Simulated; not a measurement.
# TaNH₃Cl₃F: geometry relaxation (part 1 of 2)

System: TaNH₃Cl₃F, multiplicity 2.
Method: UKS PBE/def2-SVP.

The input holds or restrains some coordinates. It belongs to a series of runs on one base structure; here: pulled along the bonds that form and break, towards end B. Figures and captions count atoms from 1; the log counts them from 0 in places.

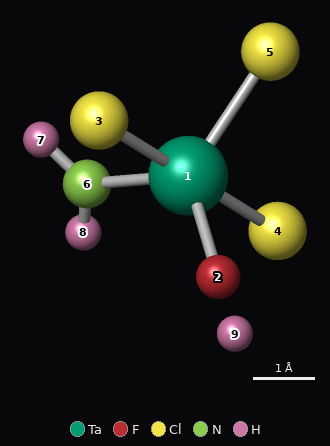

*The input geometry (ball-and-stick view, seen at a tilt; atoms are numbered from 1 in the order of the input). Sticks mark near contacts.*

Bond lengths as drawn: Cl–Ta 2.47 Å, F–Ta 2.18 Å, H–N 1.06 Å and N–Ta 2.16 Å.

## The input
```yaml
crystal:
  periodic: [false, false, false]
  atoms:
    - { symbol: Ta, position_ang: [0.0, 0.0, 0.0] }
    - { symbol: F, position_ang: [2.18, 0.0, 0.0] }
    - { symbol: Cl, position_ang: [0.0, 0.0, 2.47] }
    - { symbol: Cl, position_ang: [0.0, 0.0, -2.47] }
    - { symbol: Cl, position_ang: [-1.235, 2.139, 0.0] }
    - { symbol: "N", position_ang: [-1.08, -1.8706, 0.0] }
    - { symbol: H, position_ang: [-1.8056, -2.0636, 0.7482] }
    - { symbol: H, position_ang: [-0.8844, -2.5955, -0.7482] }
    - { symbol: H, position_ang: [3.4, 0.0, 0.0] }
magnetization:
  spin_polarized: true
  initial_magnetization: 1
basis:
  gaussian: { orbitals: def2-SVP }
hamiltonian:
  xc: pbe
relax:
  f_tol: 0.15
  max_steps: 25
  restrain:
    - { distance: [1, 8], at: 0.92, k: 30.0 }
    - { distance: [0, 1], at: 3.13, k: 30.0 }
```

Run as:
```bash
dft run input.yaml --threads 4 --pin off --max-ram 5120MiB --backend cpu --events-out ev --progress --plain --runs-dir out
```

## Log
```
The last accepted step is kept in [file] (removed where the run ends without a failure and the disk answers)
Engine: dft, aarch64-unknown-linux-gnu
Functional definition: PBE
  parameter kappa = 0.804
  parameter beta = 0.06672455060314922
  exchange = pbe_x(kappa = kappa, mu = beta*pi^2/3)
  correlation = pbe_c(beta = beta)
1383 factors; their error is unknown
mean field evaluation 1: about -43333.4153 eV, gradient 4.9e1 eV
mean field evaluation 2: about -43183.3256 eV, gradient 1.5e2 eV
mean field evaluation 4: about -43332.8135 eV, gradient 4.8e1 eV
mean field evaluation 8: about -43345.1997 eV, gradient 2.6e0 eV
mean field evaluation 16: about -43345.1792 eV, gradient 4.0e-2 eV
mean field evaluation 32: about -43345.1793 eV, gradient 1.2e-5 eV
mean field evaluation 64: about -43343.8213 eV, gradient 4.3e0 eV
mean field -43345.17925127 eV, -1592.9059570665 hartree, gradient 1.2e-5 eV, S^2 0.758383; 8 other end points of the search recorded, 0 dependent functions left out
the calculation of the forces begins
reference -43345.17931566 eV, -1592.9059594327 hartree; 42, 41 occupied and 87, 88 virtual orbitals, 1383 factors
relax step   1: F+E_penalty+E_count = -43345.17925127 eV  Δ(F+E_penalty+E_count) = +0.000e0 eV  max|allowed force component| = 2.379e0 eV/Å  E_restraint = 14.88750000 eV  max|allowed force component, restraints' pulls added| = 3.778e1 eV/Å  Δτ_max = 0.0000 Å  (175 SCF iters, accepted)
  distance F 1 - H 8 = 1.2200 Å
  distance Ta 0 - F 1 = 2.1800 Å
these checks for a lower state are left out or cut short: starts, cluster_reference, orbital_swaps, neighbouring_geometries, increment
1383 factors; their error is unknown
mean field -43346.06428849 eV, -1592.9384815844 hartree, gradient 2.5e-5 eV, S^2 0.755441; 0 other end points of the search recorded, 0 dependent functions left out
[... from here on the field's lines of each further geometry are left out, up to the last ...]
relax step   2: F+E_penalty+E_count = -43346.06428849 eV  Δ(F+E_penalty+E_count) = -8.850e-1 eV  max|allowed force component| = 3.159e0 eV/Å  E_restraint = 5.38333746 eV  max|allowed force component, restraints' pulls added| = 2.453e1 eV/Å  Δτ_max = 0.1949 Å  (53 SCF iters, accepted)
relax step   3: F+E_penalty+E_count = -43346.01040533 eV  Δ(F+E_penalty+E_count) = +5.388e-2 eV  max|allowed force component| = 9.060e0 eV/Å  E_restraint = 0.90713929 eV  max|allowed force component, restraints' pulls added| = 1.184e1 eV/Å  Δτ_max = 0.1949 Å  (43 SCF iters, accepted)
relax step   4: F+E_penalty+E_count = -43346.71606140 eV  Δ(F+E_penalty+E_count) = -7.057e-1 eV  max|allowed force component| = 3.679e-1 eV/Å  E_restraint = 0.01436836 eV  max|allowed force component, restraints' pulls added| = 1.588e0 eV/Å  Δτ_max = 0.1969 Å  (39 SCF iters, accepted)
relax step   5: F+E_penalty+E_count = -43346.84771613 eV  Δ(F+E_penalty+E_count) = -1.317e-1 eV  max|allowed force component| = 3.494e-1 eV/Å  E_restraint = 0.00484215 eV  max|allowed force component, restraints' pulls added| = 6.353e-1 eV/Å  Δτ_max = 0.1936 Å  (39 SCF iters, accepted)
relax step   6: F+E_penalty+E_count = -43346.93127760 eV  Δ(F+E_penalty+E_count) = -8.356e-2 eV  max|allowed force component| = 4.391e-1 eV/Å  E_restraint = 0.00342257 eV  max|allowed force component, restraints' pulls added| = 3.406e-1 eV/Å  Δτ_max = 0.2000 Å  (40 SCF iters, accepted)
relax step   7: F+E_penalty+E_count = -43346.98472241 eV  Δ(F+E_penalty+E_count) = -5.344e-2 eV  max|allowed force component| = 4.890e-1 eV/Å  E_restraint = 0.00172477 eV  max|allowed force component, restraints' pulls added| = 4.890e-1 eV/Å  Δτ_max = 0.1988 Å  (39 SCF iters, accepted)
relax step   8: F+E_penalty+E_count = -43346.95375843 eV  Δ(F+E_penalty+E_count) = +3.096e-2 eV  max|allowed force component| = 1.645e0 eV/Å  E_restraint = 0.04996668 eV  max|allowed force component, restraints' pulls added| = 2.903e0 eV/Å  Δτ_max = 0.1919 Å  (39 SCF iters, rejected (line search))
relax step   9: F+E_penalty+E_count = -43347.01463073 eV  Δ(F+E_penalty+E_count) = -2.991e-2 eV  max|allowed force component| = 1.313e-1 eV/Å  E_restraint = 0.00308076 eV  max|allowed force component, restraints' pulls added| = 3.384e-1 eV/Å  Δτ_max = 0.0958 Å  (40 SCF iters, accepted)
relax step  10: F+E_penalty+E_count = -43347.03328946 eV  Δ(F+E_penalty+E_count) = -1.866e-2 eV  max|allowed force component| = 2.451e-1 eV/Å  E_restraint = 0.00486489 eV  max|allowed force component, restraints' pulls added| = 6.255e-1 eV/Å  Δτ_max = 0.0998 Å  (39 SCF iters, accepted)
relax step  11: F+E_penalty+E_count = -43347.03549869 eV  Δ(F+E_penalty+E_count) = -2.209e-3 eV  max|allowed force component| = 1.350e0 eV/Å  E_restraint = 0.04037414 eV  max|allowed force component, restraints' pulls added| = 2.474e0 eV/Å  Δτ_max = 0.1463 Å  (40 SCF iters, rejected (line search))
relax step  12: F+E_penalty+E_count = -43347.05023641 eV  Δ(F+E_penalty+E_count) = -1.695e-2 eV  max|allowed force component| = 2.553e-1 eV/Å  E_restraint = 0.00514391 eV  max|allowed force component, restraints' pulls added| = 6.551e-1 eV/Å  Δτ_max = 0.0731 Å  (35 SCF iters, accepted)
relax step  13: F+E_penalty+E_count = -43347.07170202 eV  Δ(F+E_penalty+E_count) = -2.147e-2 eV  max|allowed force component| = 2.578e-1 eV/Å  E_restraint = 0.00586100 eV  max|allowed force component, restraints' pulls added| = 6.853e-1 eV/Å  Δτ_max = 0.0730 Å  (34 SCF iters, accepted)
relax step  14: F+E_penalty+E_count = -43347.10187016 eV  Δ(F+E_penalty+E_count) = -3.017e-2 eV  max|allowed force component| = 4.727e-1 eV/Å  E_restraint = 0.01045017 eV  max|allowed force component, restraints' pulls added| = 1.023e0 eV/Å  Δτ_max = 0.1124 Å  (35 SCF iters, accepted)
relax step  15: F+E_penalty+E_count = -43347.14028842 eV  Δ(F+E_penalty+E_count) = -3.842e-2 eV  max|allowed force component| = 5.529e-1 eV/Å  E_restraint = 0.01575303 eV  max|allowed force component, restraints' pulls added| = 1.267e0 eV/Å  Δτ_max = 0.1645 Å  (41 SCF iters, accepted)
relax step  16: F+E_penalty+E_count = -43347.16860081 eV  Δ(F+E_penalty+E_count) = -2.831e-2 eV  max|allowed force component| = 4.968e-1 eV/Å  E_restraint = 0.01407882 eV  max|allowed force component, restraints' pulls added| = 1.171e0 eV/Å  Δτ_max = 0.0768 Å  (34 SCF iters, accepted)
relax step  17: F+E_penalty+E_count = -43347.23714477 eV  Δ(F+E_penalty+E_count) = -6.854e-2 eV  max|allowed force component| = 3.412e-1 eV/Å  E_restraint = 0.01011138 eV  max|allowed force component, restraints' pulls added| = 9.630e-1 eV/Å  Δτ_max = 0.1947 Å  (40 SCF iters, accepted)
relax step  18: F+E_penalty+E_count = -43347.29372172 eV  Δ(F+E_penalty+E_count) = -5.658e-2 eV  max|allowed force component| = 3.801e-1 eV/Å  E_restraint = 0.00937527 eV  max|allowed force component, restraints' pulls added| = 8.297e-1 eV/Å  Δτ_max = 0.1950 Å  (41 SCF iters, accepted)
relax step  19: F+E_penalty+E_count = -43347.35129631 eV  Δ(F+E_penalty+E_count) = -5.757e-2 eV  max|allowed force component| = 4.602e-1 eV/Å  E_restraint = 0.01587767 eV  max|allowed force component, restraints' pulls added| = 1.178e0 eV/Å  Δτ_max = 0.1953 Å  (39 SCF iters, accepted)
relax step  20: F+E_penalty+E_count = -43347.39829354 eV  Δ(F+E_penalty+E_count) = -4.700e-2 eV  max|allowed force component| = 4.179e-1 eV/Å  E_restraint = 0.01137751 eV  max|allowed force component, restraints' pulls added| = 6.541e-1 eV/Å  Δτ_max = 0.1947 Å  (41 SCF iters, accepted)
relax step  21: F+E_penalty+E_count = -43347.43241136 eV  Δ(F+E_penalty+E_count) = -3.412e-2 eV  max|allowed force component| = 4.823e-1 eV/Å  E_restraint = 0.01412456 eV  max|allowed force component, restraints' pulls added| = 7.497e-1 eV/Å  Δτ_max = 0.1925 Å  (40 SCF iters, accepted)
relax step  22: F+E_penalty+E_count = -43347.44620896 eV  Δ(F+E_penalty+E_count) = -1.380e-2 eV  max|allowed force component| = 5.925e-1 eV/Å  E_restraint = 0.00670997 eV  max|allowed force component, restraints' pulls added| = 5.925e-1 eV/Å  Δτ_max = 0.1358 Å  (37 SCF iters, accepted)
relax step  23: F+E_penalty+E_count = -43347.45319358 eV  Δ(F+E_penalty+E_count) = -6.985e-3 eV  max|allowed force component| = 7.351e-1 eV/Å  E_restraint = 0.01526677 eV  max|allowed force component, restraints' pulls added| = 8.498e-1 eV/Å  Δτ_max = 0.1558 Å  (35 SCF iters, rejected (line search))
relax step  24: F+E_penalty+E_count = -43347.46214849 eV  Δ(F+E_penalty+E_count) = -1.594e-2 eV  max|allowed force component| = 4.466e-1 eV/Å  E_restraint = 0.00615972 eV  max|allowed force component, restraints' pulls added| = 4.360e-1 eV/Å  Δτ_max = 0.0778 Å  (36 SCF iters, accepted)
the calculation of the forces begins
reference -43347.47535825 eV, -1592.9903374415 hartree; 42, 41 occupied and 87, 88 virtual orbitals, 1383 factors
relax step  25: F+E_penalty+E_count = -43347.47529527 eV  Δ(F+E_penalty+E_count) = -1.315e-2 eV  max|allowed force component| = 4.717e-1 eV/Å  E_restraint = 0.00580375 eV  max|allowed force component, restraints' pulls added| = 1.277e-1 eV/Å  Δτ_max = 0.0998 Å  (35 SCF iters, accepted)
  distance F 1 - H 8 = 0.9383 Å
  distance Ta 0 - F 1 = 3.1227 Å
1383 factors; their error is unknown
mean field evaluation 256: about -43347.4753 eV, gradient 2.0e-5 eV
```

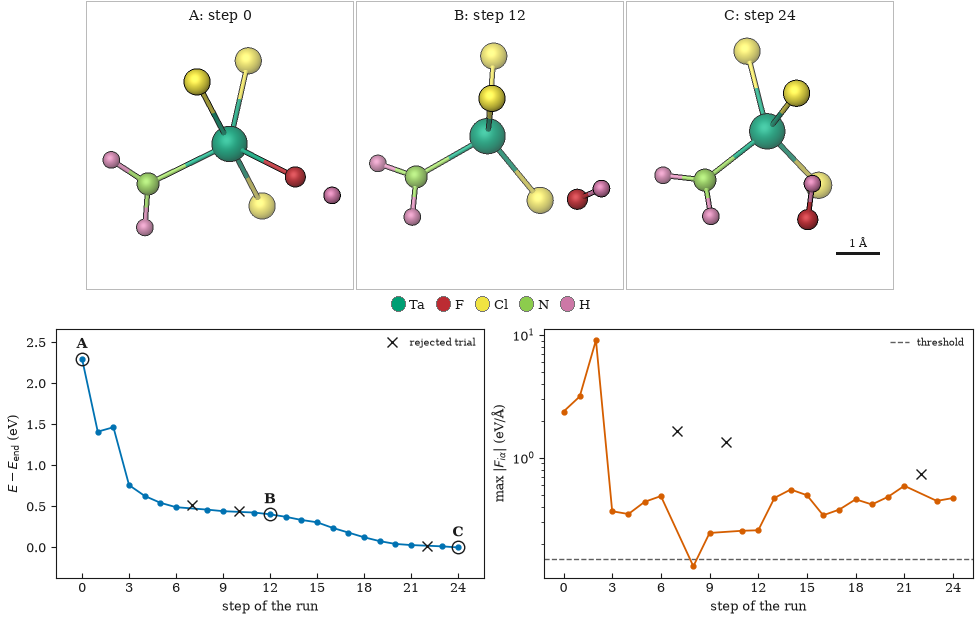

*Frames of the restrained relaxation (ball-and-stick view, seen at a tilt) above the curves, on which the letters mark them (the first geometry is step 0 here and step 1 in the log).*

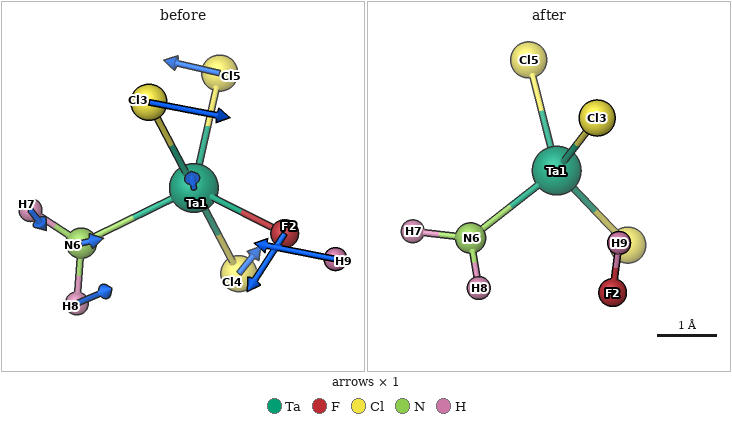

*Before (left) and after (right) the restrained relaxation, at one scale (ball-and-stick view, seen at a tilt). The blue arrows give the displacements, at true length.*

Cl3 moves most after the best rigid fit: 1.45 Å. By element the largest moves are Cl 1.45 Å, H 1.45 Å, F 1.26 Å, Ta 0.54 Å, N 0.42 Å. Among the contacts that change: Ta1–F2 2.180 → 3.123 Å, F2–H9 1.220 → 0.938 Å, Ta1–N6 2.160 → 1.950 Å, Ta1–Cl5 2.470 → 2.310 Å. New bonds form: F2–H9 (1.22 → 0.94 Å). Bonds break: Ta1–F2 (2.18 → 3.12 Å). Among the angles that change: Cl3–Ta1–Cl4 180.0° → 128.4°, Cl4–Ta1–N6 90.0° → 103.8°, Cl4–Ta1–Cl5 90.0° → 103.2°. After 24 geometry steps the energy has fallen by 2.296 eV. Largest force component: 2.4 eV/Å at the start, 0.47 eV/Å at the end. The line search rejected the trial steps at points 7, 10, 22 (counted from 0) and went back. (Atoms are counted from 1 in the order of the input.)

```
mean field -43347.47529527 eV, -1592.9903351272 hartree, gradient 2.0e-5 eV, S^2 0.753109; 2 other end points of the search recorded, 0 dependent functions left out
the calculation of the forces begins
reference -43347.47535825 eV, -1592.9903374415 hartree; 42, 41 occupied and 87, 88 virtual orbitals, 1383 factors
Total energy: -43347.47535825 eV, -1592.9903374415 hartree
Atom 0 at    -0.417422     0.322947    -0.123038 Å, force     0.223577    -0.110490    -0.012724 eV/Å
Atom 1 at     2.287785    -1.236665    -0.151240 Å, force    -0.217777    -0.240408    -0.459347 eV/Å
Atom 2 at     0.991598     0.721803     1.745469 Å, force    -0.001646    -0.012863    -0.003787 eV/Å
Atom 3 at     0.035125     0.675980    -2.370375 Å, force    -0.011503     0.001806    -0.002653 eV/Å
Atom 4 at    -2.178461     1.758782     0.291947 Å, force    -0.014113     0.005777    -0.002135 eV/Å
Atom 5 at    -0.756792    -1.593706    -0.012259 Å, force    -0.009114    -0.127700     0.008431 eV/Å
Atom 6 at    -1.652557    -2.062201     0.183093 Å, force     0.088922     0.030895    -0.018869 eV/Å
Atom 7 at    -0.009459    -2.294296    -0.170003 Å, force    -0.059563     0.119205     0.019425 eV/Å
Atom 8 at     2.275183    -0.683344     0.606406 Å, force     0.001217     0.333779     0.471660 eV/Å
Dipole moment:    -0.124917    -0.471674     0.201869 e Å
```

## Trajectory as extended XYZ (Å, eV, eV/Å), 25 frames, from step=1 to step=25
```
9
Properties=species:S:1:pos:R:3:forces:R:3 step=1 energy=-43345.17925
Ta    0.0000    0.0000    0.0000   -2.3794  -1.1248   0.1094
F     2.1800    0.0000    0.0000    0.2791  -0.0426  -0.3069
Cl    0.0000    0.0000    2.4700    0.2232  -0.0292  -1.5182
Cl    0.0000    0.0000   -2.4700    0.2703  -0.0941   1.5187
Cl   -1.2350    2.1390    0.0000    0.9466  -1.6838   0.0143
N    -1.0800   -1.8706    0.0000    1.4631   2.3727   0.0507
H    -1.8056   -2.0636    0.7482    0.9402  -0.1372  -1.1523
H    -0.8844   -2.5955   -0.7482   -0.6246   0.7505   1.0856
H     3.4000    0.0000    0.0000   -1.1185  -0.0115   0.1987
9
Properties=species:S:1:pos:R:3:forces:R:3 step=2 energy=-43346.06429
Ta   -0.1947   -0.0084    0.0008   -1.2129  -0.7158  -0.0227
F     2.3507   -0.0006   -0.0038    3.0641  -0.0194  -0.0039
Cl    0.0013   -0.0005    2.4518    0.2419  -0.0586  -1.3086
Cl    0.0019   -0.0013   -2.4517    0.1227  -0.1460   1.2971
Cl   -1.2286    2.1244    0.0002    0.2582  -0.6986   0.0006
N    -1.0715   -1.8541    0.0009    0.4462   1.2058   0.0900
H    -1.7958   -2.0643    0.7370    0.6972  -0.2127  -1.0265
H    -0.8897   -2.5859   -0.7376   -0.4586   0.6432   0.9161
H     3.4016   -0.0001    0.0025   -3.1588   0.0020   0.0580
9
Properties=species:S:1:pos:R:3:forces:R:3 step=3 energy=-43346.01041
Ta   -0.3566   -0.0155   -0.0003    0.3776   0.0373  -0.1026
F     2.5456    0.0015    0.0008   -9.0266   0.0016   0.0024
Cl    0.0065   -0.0021    2.4302    0.0643  -0.0548  -1.3850
Cl    0.0021   -0.0050   -2.4310    0.0188  -0.1526   1.3739
Cl   -1.2338    2.1255   -0.0001   -0.2361   0.1446   0.0430
N    -1.0746   -1.8451    0.0013   -0.2784  -0.0821   0.0407
H    -1.7911   -2.0716    0.7233    0.3405  -0.3641  -0.6859
H    -0.8957   -2.5785   -0.7250   -0.3197   0.4745   0.6999
H     3.3729    0.0000    0.0007    9.0597  -0.0044   0.0137
9
Properties=species:S:1:pos:R:3:forces:R:3 step=4 energy=-43346.71606
Ta   -0.4802    0.0125   -0.0056    0.3679   0.0528  -0.0278
F     2.6279    0.0044    0.0116    0.2746  -0.0156  -0.0110
Cl    0.0382   -0.0110    2.2855    0.1874   0.0256  -0.2097
Cl    0.0159   -0.0392   -2.2969    0.1880  -0.0637   0.1620
Cl   -1.3224    2.1708    0.0079   -0.3012   0.2314   0.0309
N    -1.1400   -1.8342   -0.0041   -0.2960  -0.1345   0.1076
H    -1.8260   -2.1349    0.7047    0.0901  -0.2902  -0.3304
H    -0.9080   -2.5621   -0.7013   -0.1924   0.1829   0.2719
H     3.5698    0.0030   -0.0019   -0.3185   0.0114   0.0065
```

The PBE/def2-SVP relaxation behind this (9 atoms in its input) took 1.9 min (wall time) on 4 threads of Arm Neoverse V1, with a peak memory of 0.28 GiB. The host was shared, and the program was a development build.
